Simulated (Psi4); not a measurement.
# Run report: C2H (charge −1), single-point calculation

- system: C2H, charge −1, SMILES [C-]#C
- method: HF/3-21G, RHF (Psi4 1.11)

The geometry comes from this level: PBE0-D4/def2-TZVPD.

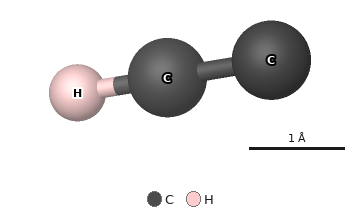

Figure 1. The input geometry (ball-and-stick view, seen at a tilt). Bond lengths as drawn: C–C 1.24 Å and C–H 1.07 Å.

### Input file (calc.py)
```python
import psi4

psi4.set_memory('1600 MB')
psi4.set_num_threads(1)
psi4.set_output_file('output.dat', False)

geom = psi4.geometry("""
-1 1
C      1.18996054     1.69395050     0.84206196
C     -0.05631384    -0.08012439    -0.03949528
H     -1.13364670    -1.61382611    -0.80256669
units au
symmetry c1
""")

options = {'basis': '3-21G', 'puream': True, 'scf_type': 'pk'}
psi4.set_options(options)

result, w = psi4.energy("hf", molecule=geom, return_wfn=True)
print(f'total energy {result:.8f} hartree = {result * 27.211386:.5f} eV')
```

Run on 1 thread of Intel Xeon @ 2.90GHz (Ice Lake), 16 GiB of memory available, shared host.

Launch command:
```bash
python calc.py
```

### Log
```
Psi4 1.11 release

   => Loading Basis Set <=

    Name: 3-21G
    Role: ORBITAL
    Keyword: BASIS

         ---------------------------------------------------------
                                   SCF
                              RHF Reference
                        1 Threads,   1525 MiB Core
         ---------------------------------------------------------

  ==> Geometry <==

    Molecular point group: c1
    Full point group: Cs

    Geometry (in Bohr), charge = -1, multiplicity = 1:

       Center              X                  Y                   Z               Mass
    ------------   -----------------  -----------------  -----------------  -----------------
         C           -1.202798285844    -0.490422033114     0.000000000000    12.000000000000
         C            0.964447636977     0.393167137816    -0.000000000000    12.000000000000
         H            2.838000342268     1.157997376772    -0.000000000000     1.007825032230

  Running in c1 symmetry.

  Rotational constants: A = 98227723.63698  B =      1.40876  C =      1.40876 [cm^-1]
  Rotational constants: A = 2944793071287.46338  B =  42233.50985  C =  42233.50925 [MHz]
  Nuclear repulsion =   19.721480025166684

  Charge       = -1
  Multiplicity = 1
  Electrons    = 14
  Nalpha       = 7
  Nbeta        = 7

  ==> Algorithm <==

  SCF Algorithm Type is PK.
  DIIS enabled.
  MOM disabled.
  Fractional occupation disabled.
  Guess Type is SAD.
  Energy threshold   = 1.00e-06
  Density threshold  = 1.00e-06
  Integral threshold = 1.00e-12

  ==> Primary Basis <==

  Basis Set: 3-21G
    Blend: 3-21G
    Number of shells: 12
    Number of basis functions: 20
    Number of Cartesian functions: 20
    Spherical Harmonics?: true
    Max angular momentum: 1

  ==> Integral Setup <==

  Using in-core PK algorithm.
   Calculation information:
      Number of atoms:                   3
      Number of AO shells:              12
      Number of primitives:             21
      Number of atomic orbitals:        20
      Number of basis functions:        20

      Integral cutoff                 1.00e-12
      Number of threads:                 1

  Performing in-core PK
  Using 44310 doubles for integral storage.
  We computed 3078 shell quartets total.
  Whereas there are 3081 unique shell quartets.

  ==> DiskJK: Disk-Based J/K Matrices <==

    J tasked:                  Yes
    K tasked:                  Yes
    wK tasked:                  No
    Memory [MiB]:             1144
    Schwarz Cutoff:          1E-12

  Minimum eigenvalue in the overlap matrix is 6.1930671491E-03.
  Reciprocal condition number of the overlap matrix is 1.8702883795E-03.
    Using symmetric orthogonalization.

  ==> Pre-Iterations <==

  SCF Guess: Superposition of Atomic Densities via on-the-fly atomic UHF (no occupation information).

   -------------------------
    Irrep   Nso     Nmo
   -------------------------
     A         20      20
   -------------------------
    Total      20      20
   -------------------------

  ==> Iterations <==

                        Total Energy        Delta E     RMS |[F,P]|

   @RHF iter SAD:   -74.81642746749864   -7.48164e+01   0.00000e+00
   @RHF iter   1:   -75.68497355074285   -8.68546e-01   1.62559e-02 DIIS/ADIIS
   @RHF iter   2:   -75.74009099677758   -5.51174e-02   6.81673e-03 DIIS/ADIIS
   @RHF iter   3:   -75.74887035179657   -8.77936e-03   1.91395e-03 DIIS/ADIIS
   @RHF iter   4:   -75.74964760805474   -7.77256e-04   4.10661e-04 DIIS/ADIIS
   @RHF iter   5:   -75.74969325015597   -4.56421e-05   6.21416e-05 DIIS
   @RHF iter   6:   -75.74969531324116   -2.06309e-06   9.88548e-06 DIIS
   @RHF iter   7:   -75.74969534736709   -3.41259e-08   1.76866e-06 DIIS
   @RHF iter   8:   -75.74969534828728   -9.20181e-10   1.63935e-07 DIIS
  Energy and wave function converged.

  ==> Post-Iterations <==

    Orbital Energies [Eh]
    ---------------------

    Doubly Occupied:

       1A    -10.840800     2A    -10.836790     3A     -0.695112
       4A     -0.426602     5A     -0.112852     6A     -0.083272
       7A     -0.083272

    Virtual:

       8A      0.529360     9A      0.529360    10A      0.534988
      11A      0.917132    12A      1.189744    13A      1.277201
      14A      1.277201    15A      1.407480    16A      1.407480
      17A      1.540056    18A      1.653364    19A      1.834478
      20A      2.323018

    Final Occupation by Irrep:
              A
    DOCC [     7 ]
    NA   [     7 ]
    NB   [     7 ]

  @RHF Final Energy:   -75.74969534828728

   => Energetics <=

    Nuclear Repulsion Energy =             19.7214800251666844
    One-Electron Energy =                -144.7849485702791696
    Two-Electron Energy =                  49.3137731968252169
    Total Energy =                        -75.7496953482872755

Computation Completed

Properties will be evaluated at   0.000000,   0.000000,   0.000000 [a0]

Properties computed using the SCF density matrix

 Multipole Moments:

 ------------------------------------------------------------------------------------
     Multipole            Electronic (a.u.)      Nuclear  (a.u.)        Total (a.u.)
 ------------------------------------------------------------------------------------

 L = 1.  Multiply by 2.5417464519 to convert [e a0] to [Debye]
 Dipole X            :         -0.4771484            1.4078964            0.9307481
 Dipole Y            :         -0.1946642            0.5744680            0.3798038
 Dipole Z            :         -0.0000000           -0.0000000           -0.0000000
 Magnitude           :                                                    1.0052576

 ------------------------------------------------------------------------------------

	total time  =          1 seconds =       0.02 minutes
```

### Standard output
```
total energy -75.74969535 hartree = -2061.25420 eV
```

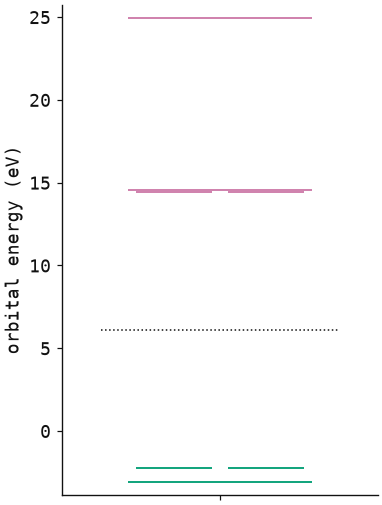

Figure 2. Orbital energies near the frontier; the dotted line parts filled from empty levels, and levels within 0.02 eV of each other stand side by side. Highest filled −2.27 eV, lowest empty 14.40 eV, 16.67 eV apart.

### Results in brief

```json
{"quantity": "outcome", "value": "converged"}
{"quantity": "total energy", "value": "−75.749695 hartree"}
{"quantity": "basis functions", "value": "20"}
{"quantity": "HOMO", "value": "−2.27 eV"}
{"quantity": "LUMO", "value": "14.40 eV"}
{"quantity": "wall time", "value": "1.5 s"}
{"quantity": "peak memory", "value": "0.18 GiB"}
```
